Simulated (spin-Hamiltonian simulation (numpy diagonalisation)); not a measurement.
# χT and magnetisation of V³⁺

Computed from a spin Hamiltonian for V³⁺ in a powder, as isolated centres without exchange between them. Spin S = 1; g = 1.9458, 1.9386 and 1.9468 along x, y and z; D = 117000 MHz; E = 11700 MHz. χ is taken as moment over field at 1 T.

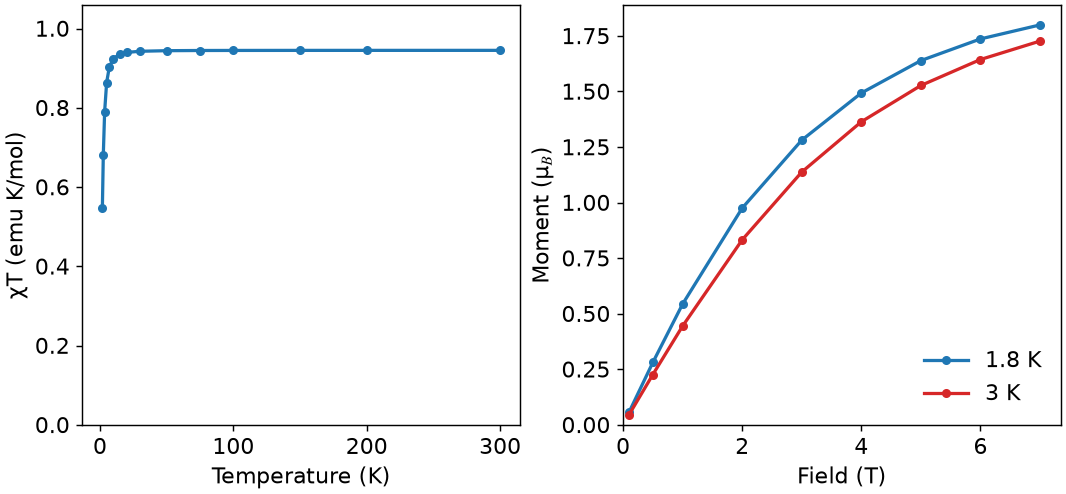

At 300 K χT is 0.945 emu K/mol, an effective moment of 2.75 μ_B. Free spins with S = 1 and these g values give the same: N_A μ_B² g² S(S + 1)/3k_B = 0.945. On cooling to 1.8 K it falls by 42 %. Saturation in the field of 1 T would account for 7.9 %; the rest comes from the zero-field splitting, which leaves mainly its lowest levels filled. At 1.8 K and 7 T the moment is 1.80 μ_B, short of g S = 1.94 μ_B, since the zero-field splitting holds part of the spins back.
